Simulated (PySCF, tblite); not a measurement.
# C₅H₁₀GeOSi: geometry, infrared bands and NMR shifts

Wanted: the infrared bands and NMR shifts of C₅H₁₀GeOSi (`[GeH3][CH2]C1=C[SiH2]C=CO1`), by calculation.

The runs use tblite 0.8.0 and PySCF 2.14.0, with density-fitted response routines of our own; the level of theory stands in each step. All values are computed, except where a source is named. Atoms are numbered from 0 throughout.

### 1 The starting structure

18 atoms, charge 0, multiplicity 1; geometry from: force field or distance geometry start.

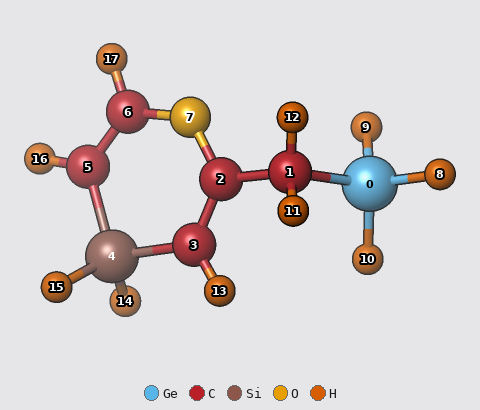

As it starts; germanium blue, carbon red, silicon brown, oxygen amber, hydrogen orange, atoms numbered.

### 2 Optimising the geometry with GFN2-xTB

The job: settings as JSON, then the geometry in Å.

```
{"job": {"kind": "relax", "xc": "GFN2-xTB", "basis": "xTB"}, "charge": 0, "multiplicity": 1}
Ge    -2.770400    -0.371600    -0.700000
C     -1.737200     0.258600     0.810700
C     -0.261200     0.117400     0.521600
C      0.359700     1.115300    -0.140100
Si     2.132400     0.979500    -0.535700
C      2.607600    -0.650300     0.112600
C      1.719100    -1.421900     0.722000
O      0.375800    -1.066100     0.918700
H     -4.283500    -0.250200    -0.368600
H     -2.430500    -1.850600    -0.987200
H     -2.447400     0.495700    -1.941800
H     -2.004200     1.305700     1.047500
H     -1.993300    -0.362500     1.716500
H     -0.166000     2.002000    -0.435200
H      2.320300     1.028900    -1.998300
H      2.889300     2.048800     0.138800
H      3.636800    -0.980600     0.006800
H      2.043800    -2.391800     1.100200
```

Started as:

```
$ OMP_NUM_THREADS=1 python probes_run.py task.json out
```

This one command runs all jobs of the session in turn.

Output:

```text
step      E/eV     max force
  0    -638.19725    1.866
  1    -638.34275    1.061
  2    -638.43164    0.992
  3    -638.51717    0.812
  4    -638.58932    0.888
  5    -638.62748    0.522
  6    -638.64727    0.331
  7    -638.65622    0.305
  8    -638.66701    0.319
  9    -638.67683    0.263
 10    -638.68596    0.274
 11    -638.69261    0.239
 12    -638.69710    0.187
 13    -638.70028    0.161
 14    -638.70241    0.117
 15    -638.70381    0.090
 16    -638.70493    0.116
 17    -638.70612    0.123
 18    -638.70731    0.085
 19    -638.70826    0.081
 20    -638.70898    0.082
 21    -638.70958    0.079
 22    -638.71005    0.070
 23    -638.71040    0.039
 24    -638.71066    0.048
 25    -638.71093    0.055
 26    -638.71124    0.048
 27    -638.71154    0.044
 28    -638.71176    0.034
 29    -638.71194    0.031
 30    -638.71214    0.035
 31    -638.71240    0.043
 32    -638.71268    0.050
 33    -638.71291    0.043
 34    -638.71313    0.042
 35    -638.71342    0.047
 36    -638.71388    0.068
 37    -638.71454    0.076
 38    -638.71527    0.061
 39    -638.71597    0.068
 40    -638.71674    0.075
 41    -638.71775    0.093
 42    -638.71910    0.102
 43    -638.72070    0.126
 44    -638.72241    0.124
 45    -638.72419    0.108
 46    -638.72607    0.115
 47    -638.72796    0.101
 48    -638.72961    0.102
 49    -638.73102    0.102
 50    -638.73223    0.110
 51    -638.73321    0.171
 52    -638.73505    0.109
 53    -638.73740    0.107
 54    -638.73879    0.115
 55    -638.74053    0.111
 56    -638.74167    0.079
 57    -638.74246    0.052
 58    -638.74298    0.055
 59    -638.74352    0.069
 60    -638.74416    0.064
 61    -638.74476    0.042
 62    -638.74511    0.038
 63    -638.74543    0.047
 64    -638.74589    0.054
 65    -638.74652    0.054
 66    -638.74726    0.064
 67    -638.74808    0.070
 68    -638.74905    0.073
 69    -638.75033    0.082
 70    -638.75209    0.099
 71    -638.75435    0.124
 72    -638.75699    0.141
 73    -638.75987    0.148
 74    -638.76258    0.111
 75    -638.76457    0.103
 76    -638.76569    0.087
 77    -638.76657    0.128
 78    -638.76749    0.087
 79    -638.76887    0.056
 80    -638.76976    0.067
 81    -638.77118    0.083
 82    -638.77217    0.056
 83    -638.77284    0.047
 84    -638.77316    0.038
 85    -638.77341    0.040
 86    -638.77381    0.047
 87    -638.77438    0.053
 88    -638.77514    0.069
 89    -638.77603    0.074
 90    -638.77703    0.085
 91    -638.77792    0.083
 92    -638.77881    0.091
 93    -638.77989    0.098
 94    -638.78134    0.104
 95    -638.78382    0.161
 96    -638.78724    0.185
 97    -638.79216    0.257
 98    -638.79619    0.211
 99    -638.79985    0.144
100    -638.80115    0.122
101    -638.80186    0.153
102    -638.80453    0.127
103    -638.80678    0.139
104    -638.81002    0.136
105    -638.81649    0.131
106    -638.81858    0.160
107    -638.82081    0.095
108    -638.82199    0.096
109    -638.82289    0.068
110    -638.82354    0.059
111    -638.82498    0.092
112    -638.82649    0.116
113    -638.82770    0.116
114    -638.82874    0.080
115    -638.83003    0.085
116    -638.83188    0.092
117    -638.83386    0.142
118    -638.83546    0.114
119    -638.83724    0.105
120    -638.83843    0.088
121    -638.83930    0.097
122    -638.84031    0.088
123    -638.84114    0.087
124    -638.84190    0.096
125    -638.84253    0.071
126    -638.84307    0.045
127    -638.84365    0.068
128    -638.84421    0.059
129    -638.84484    0.049
130    -638.84535    0.045
131    -638.84567    0.035
132    -638.84586    0.032
133    -638.84600    0.021
134    -638.84608    0.018
135    -638.84614    0.015
136    -638.84619    0.018
137    -638.84624    0.014
138    -638.84627    0.010
139    -638.84629    0.009
```

Hardware: 1 thread of Intel Xeon 6975P-C, shared host.

Along the way: (not every step is listed)

```csv
step,energy from step 0 (eV),largest force (eV/Å)
0,0.0000,1.8658
1,-0.1455,1.0611
2,-0.2344,0.9924
3,-0.3199,0.8120
4,-0.3921,0.8881
5,-0.4302,0.5224
6,-0.4500,0.3306
7,-0.4590,0.3046
8,-0.4698,0.3186
20,-0.5117,0.0824
32,-0.5154,0.0500
44,-0.5252,0.1245
56,-0.5444,0.0792
68,-0.5518,0.0735
80,-0.5725,0.0667
92,-0.5816,0.0915
104,-0.6128,0.1364
116,-0.6346,0.0924
128,-0.6470,0.0593
134,-0.6488,0.0181
135,-0.6489,0.0154
136,-0.6489,0.0176
137,-0.6490,0.0141
138,-0.6490,0.0103
139,-0.6490,0.0087
```

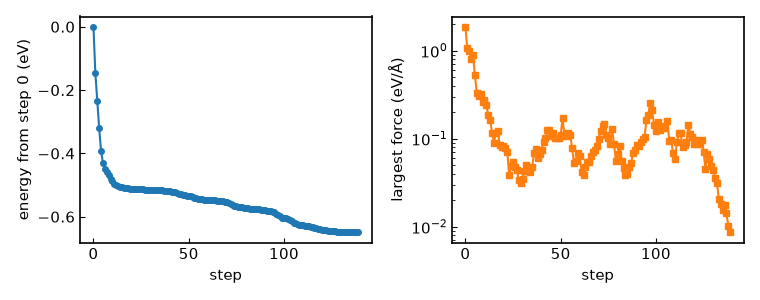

Energy and largest force along the relaxation.

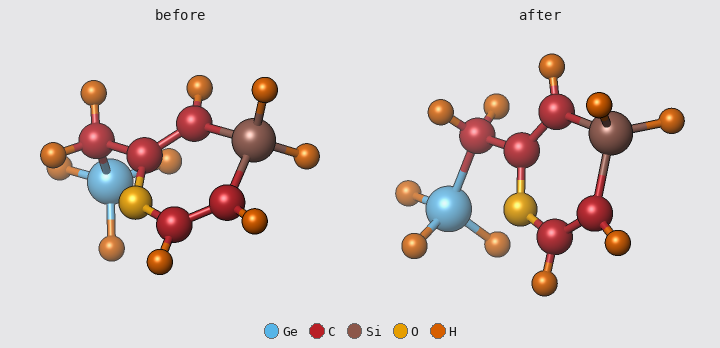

The geometry before (left) and after (right).

Distances of close pairs at the start and the end, largest changes first:

```csv
bond,before (Å),after (Å),change (Å)
Ge0–H10,1.549,1.492,-0.057
Ge0–H9,1.544,1.492,-0.053
Si4–C5,1.817,1.869,+0.052
Ge0–H8,1.554,1.503,-0.051
C6–O7,1.403,1.353,-0.050
C3–Si4,1.821,1.866,+0.044
Ge0–C1,1.936,1.976,+0.041
C2–O7,1.401,1.365,-0.036
```

The final coordinates are the input of the step that follows.

### 3 Infrared spectrum with GFN2-xTB

The job: settings as JSON, then the geometry in Å.

```
{"job": {"kind": "ir", "xc": "GFN2-xTB", "basis": "xTB"}, "charge": 0, "multiplicity": 1}
Ge    -2.669256    -1.033841    -0.121789
C     -1.747243     0.645754     0.363248
C     -0.271341     0.473951     0.174227
C      0.624047     1.463427     0.200387
Si     2.451689     1.175343    -0.040661
C      2.390528    -0.680817    -0.254650
C      1.239250    -1.345958    -0.219772
O     -0.005656    -0.849632    -0.030725
H     -4.152959    -0.808989    -0.042704
H     -2.351136    -2.154896     0.809187
H     -2.363116    -1.457292    -1.519227
H     -2.108131     1.483901    -0.234435
H     -1.959229     0.894220     1.406156
H      0.236140     2.456725     0.373334
H      2.980919     1.851561    -1.235237
H      3.246795     1.575414     1.130540
H      3.284059    -1.261616    -0.420308
H      1.165882    -2.420937    -0.349229
```

Output:

```text
mode    cm-1     km/mol
  1      13.6      0.86
  2     111.4      1.60
  3     125.4      1.51
  4     153.6      1.81
  5     215.3      0.54
  6     260.1      3.99
  7     347.4      6.39
  8     349.0     17.85
  9     445.6      9.58
 10     459.6     11.21
 11     495.2     77.79
 12     519.1      0.04
 13     534.8     89.71
 14     543.6     78.32
 15     629.2    102.86
 16     656.4     18.08
 17     687.7     64.09
 18     752.4     65.77
 19     764.1     99.83
 20     779.5    434.12
 21     798.2     98.15
 22     813.3     17.44
 23     817.3    290.68
 24     821.1     34.20
 25     863.9    102.09
 26     882.1     86.87
 27     910.7      1.72
 28     919.3     46.30
 29    1064.2     70.39
 30    1093.6      6.61
 31    1126.1     66.69
 32    1182.1     37.13
 33    1229.8     28.63
 34    1281.8     70.73
 35    1332.7      2.31
 36    1436.2      3.06
 37    1627.9     23.69
 38    1658.8    353.34
 39    1973.7    238.47
 40    2059.5    415.61
 41    2093.5    438.21
 42    2177.1    489.37
 43    2204.2    274.83
 44    2935.6     29.56
 45    2970.2     20.12
 46    3020.1     31.75
 47    3068.6     34.17
 48    3086.6     40.12
```

Which atoms move in the most intense modes:

```csv
cm⁻¹,km/mol,atoms
780,434.1,"H9 34 %, H10 33 %, H8 25 %"
817,290.7,"H15 44 %, H14 44 %"
1659,353.3,"C2 34 %, C3 24 %, C6 21 %, C5 17 %"
1974,238.5,"H8 70 %, H10 15 %, H9 14 %"
2060,415.6,"H10 37 %, H9 33 %, H8 28 %"
2094,438.2,"H9 52 %, H10 47 %"
2177,489.4,"H14 50 %, H15 46 %"
2204,274.8,"H15 51 %, H14 47 %"
```

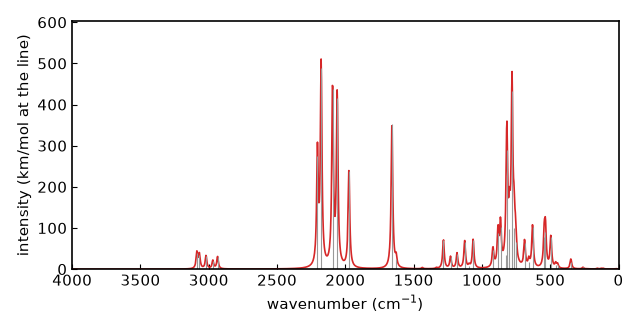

The infrared spectrum from these modes, unscaled. Lines are broadened to a width of 14 cm⁻¹ (Lorentzian).

### 4 Shielding tensors: PBE0/pcSseg-1

Settings changed since step 3:

```diff
@@ -1,2 +1,2 @@
-{"job": {"kind": "ir", "xc": "GFN2-xTB", "basis": "xTB"}, "charge": 0, "multiplicity": 1}
+{"job": {"kind": "nmr", "xc": "PBE0", "basis": "pcSseg-1"}, "charge": 0, "multiplicity": 1}
 Ge    -2.669256    -1.033841    -0.121789
```

Method: GIAO PBE0/pcSseg-1 NMR shielding, non-relativistic, gas phase.

Output:

```text
coarse grid: 69632 points
cycle   1  E = -2637.1554020340  dE =  4.554e-01  |g| = 9.962e-01  |ddm| = 4.045e+00
cycle   2  E = -2637.1075623261  dE =  4.784e-02  |g| = 1.051e+00  |ddm| = 1.098e+00
cycle   3  E = -2637.2561981083  dE = -1.486e-01  |g| = 1.393e-01  |ddm| = 6.968e-01
cycle   4  E = -2637.2592728416  dE = -3.075e-03  |g| = 8.777e-02  |ddm| = 1.882e-01
cycle   5  E = -2637.2611201887  dE = -1.847e-03  |g| = 1.747e-02  |ddm| = 8.505e-02
cycle   6  E = -2637.2611704295  dE = -5.024e-05  |g| = 4.747e-03  |ddm| = 1.317e-02
cycle   7  E = -2637.2611741744  dE = -3.745e-06  |g| = 8.464e-04  |ddm| = 4.406e-03
final grid: 145936 points
cycle   8  E = -2637.2612042815  dE =  4.010e-08  |g| = 1.105e-03  |ddm| = 2.992e-03
cycle   9  E = -2637.2612040058  dE =  2.758e-07  |g| = 1.608e-03  |ddm| = 2.244e-03
cycle  10  E = -2637.2612045523  dE = -5.466e-07  |g| = 1.213e-04  |ddm| = 1.271e-03
cycle  11  E = -2637.2612045557  dE = -3.390e-09  |g| = 3.148e-05  |ddm| = 1.361e-04
cycle  12  E = -2637.2612045559  dE = -1.792e-10  |g| = 4.729e-06  |ddm| = 2.387e-05
converged SCF energy = -2637.2612045559

GIAO shielding tensors (ppm)
atom      isotropic    diamagn.    paramagn.     s11        s22        s33       span
  0 Ge    1579.305    2753.459   -1174.154   1514.811   1549.677   1673.428    158.617
  1 C      164.041     253.290     -89.248    133.046    158.918    200.161     67.115
  2 C       17.583     255.678    -238.096   -106.678     57.552    101.874    208.552
  3 C       92.689     259.570    -166.881     -3.473    106.947    174.593    178.066
  4 Si     430.959     880.838    -449.879    380.857    445.615    466.406     85.549
  5 C       88.099     262.385    -174.286    -20.020     99.650    184.667    204.687
  6 C       26.217     248.465    -222.247    -91.319     66.162    103.809    195.129
  7 O      107.096     404.705    -297.609    -26.010     71.308    275.990    302.000
  8 H       28.363      28.017       0.346     21.603     22.728     40.757     19.154
  9 H       28.007      29.233      -1.225     21.210     23.680     39.132     17.922
 10 H       28.095      29.149      -1.054     21.407     23.788     39.090     17.683
 11 H       29.386      31.006      -1.620     23.960     29.301     34.898     10.938
 12 H       29.105      30.546      -1.441     23.982     28.676     34.657     10.675
 13 H       26.636      32.687      -6.051     23.698     25.683     30.527      6.829
 14 H       26.795      28.468      -1.673     23.856     24.205     32.324      8.469
 15 H       26.798      28.374      -1.576     23.813     24.213     32.367      8.554
 16 H       26.547      29.318      -2.771     25.030     26.544     28.067      3.037
 17 H       24.478      30.763      -6.285     20.295     24.865     28.275      7.981
```

It took 38 s on 1 thread of Intel Xeon 6975P-C, shared host; peak memory 0.93 GiB.

The references, computed at this level on geometries of the same kind, shield at (ppm): 1H TMS 31.72, 13C TMS 186.9, 29Si TMS 349.2, 17O H2O 336.1, 73Ge GeMe4 1331. Their shielding less the atom's gives the shift. The references are single molecules in the gas phase, so shifts against H2O, NH3, PH3, H3PO4 or CFCl3 are not on the usual liquid scales and can be off by tens of ppm. Atoms listed in one row are averaged.

```csv
atoms,environment,σ (ppm),δ (ppm)
C2,alkene carbon bearing oxygen,17.6,169.3
C6,alkene carbon bearing oxygen,26.2,160.7
C5,β carbon of an enol-ether or enamine type C=C,88.1,98.8
C3,β carbon of an enol-ether or enamine type C=C,92.7,94.2
C1,allylic sp3 CH2 bonded to Ge,164.0,22.9
H17,hydrogen on an alkene carbon bearing oxygen,24.48,7.24
H16,hydrogen on a β carbon of an enol-ether or enamine type C=C,26.55,5.17
H13,hydrogen on a β carbon of an enol-ether or enamine type C=C,26.64,5.08
"H14, H15","hydrogen on a silicon bonded to 2 C, in a 6-membered ring",26.80,4.92
"H8, H9, H10",hydrogen on a germanium bonded to C,28.16,3.56
"H11, H12",hydrogen on an allylic sp3 CH2 bonded to Ge,29.25,2.47
Ge0,"germanium bonded to C, 3 H",1579,-248
Si4,"silicon bonded to 2 C, 2 H, in a 6-membered ring",431.0,-81.8
O7,ether oxygen,107.1,229.0
```

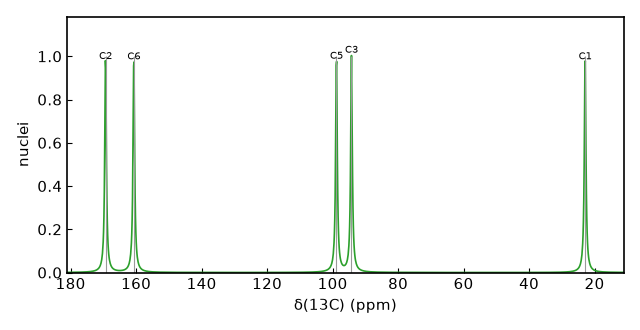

13C lines at the computed shifts, without couplings. Lines are broadened to a width of 0.59 ppm (Lorentzian).

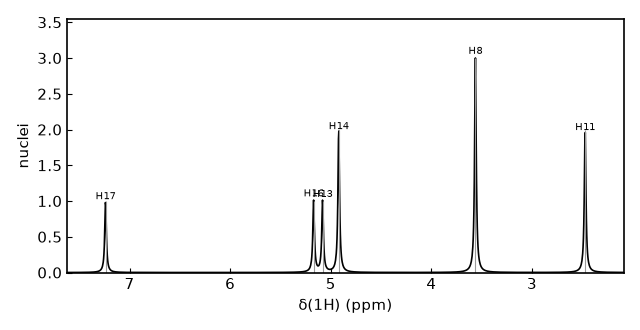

1H lines at the computed shifts, without couplings. Lines are broadened to a width of 0.02 ppm (Lorentzian).

Charges from the same density, by scheme (e):

```csv
atoms,Mulliken,IAO,Hirshfeld,ESP fit
Ge0,0.29,0.50,0.28,0.35
C1,-0.47,-0.52,-0.15,-0.46
C2,0.15,0.23,0.09,0.46
C3,-0.39,-0.52,-0.19,-0.67
Si4,0.76,0.77,0.32,0.72
C5,-0.49,-0.51,-0.18,-0.55
C6,0.19,0.07,0.04,0.04
O7,-0.48,-0.28,-0.05,-0.15
```

IAO charges:

Ge0 0.50; C1 -0.52; C2 0.23; C3 -0.52; Si4 0.77; C5 -0.51; C6 0.07; O7 -0.28; H8 -0.11; H9 -0.09; H10 -0.09; H11 0.17; H12 0.17; H13 0.16; H14 -0.14; H15 -0.14; H16 0.17; H17 0.16

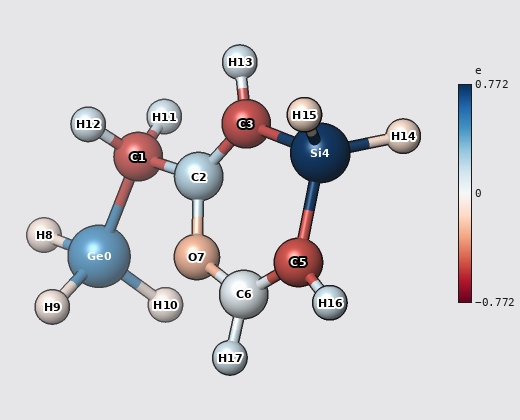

IAO charges, as colours on the atoms.

Mayer bond orders: Ge0–C1 0.91, C1–C2 0.95, C2–C3 1.82, C3–Si4 0.90, Si4–C5 0.89, C5–C6 1.86, C6–O7 1.00, O7–C2 0.96.

Ring of atoms C2, C3, Si4, C5, C6, O7: NICS(0) 0.1, NICS(1) -1.6, NICS(1)zz 1.4 ppm (means of both faces).

### 5 Summary of results

```
                                                              quantity                                   value
                             strongest single infrared mode (GFN2-xTB)                   2177 cm⁻¹, 489 km/mol
                                          zero-point energy (GFN2-xTB)                           77.6 kcal/mol
                                13C shifts against TMS (PBE0/pcSseg-1)      169.3, 160.7, 98.8, 94.2, 22.9 ppm
1H shifts against TMS (PBE0/pcSseg-1, means over atoms taken as alike)  7.24, 5.17, 5.08, 4.92, 3.56, 2.47 ppm
                             73Ge shifts against GeMe4 (PBE0/pcSseg-1)                                -248 ppm
                               29Si shifts against TMS (PBE0/pcSseg-1)                               -81.8 ppm
                                17O shifts against H2O (PBE0/pcSseg-1)                               229.0 ppm
```

In words: The optimisation took 139 steps and gained 0.649 eV; among the close pairs (by a distance rule), Ge0–H10 changed most, from 1.549 to 1.492 Å. All 48 modes are real, so the xTB geometry is a minimum. The strongest single mode, at 2177 cm⁻¹, moves mainly H14 and H15. Unscaled tight-binding wavenumbers are off by several per cent, some by more. Its intensities can rank the bands wrongly. H17 (hydrogen on an alkene carbon bearing oxygen) lies farthest downfield among hydrogen, at 7.24 ppm; attached to an sp2 carbon and in the plane of the double bond. At PBE0/pcSseg-1: The widest tensor belongs to O7: span 302 ppm, with a paramagnetic part of -298 ppm. Spin-orbit coupling is left out, which matters for shieldings and couplings at and beside the heavy atoms.
